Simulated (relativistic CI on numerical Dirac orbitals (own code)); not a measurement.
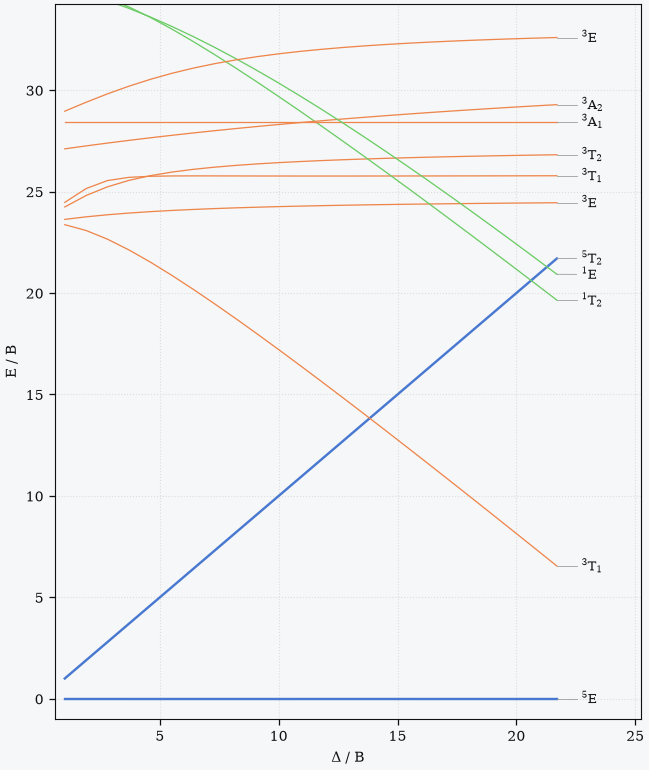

Term energies above the ground term against the cubic field splitting, with B = 880 cm⁻¹, C = 4,280 cm⁻¹. Parametric ligand-field model of a d shell (Racah B and C, crystal field, no spin-orbit coupling), computed by exact diagonalisation. Parity subscripts are left off.

**Which d count and geometry does this diagram belong to?**

d⁶ in a tetrahedral field (d⁴ in an octahedral field gives the same diagram). The ground term is ⁵E over the whole range. At Δ/B = 17.2 the lowest spin-allowed transitions from ⁵E go to ⁵T₂ at 15,100 cm⁻¹ (661 nm).
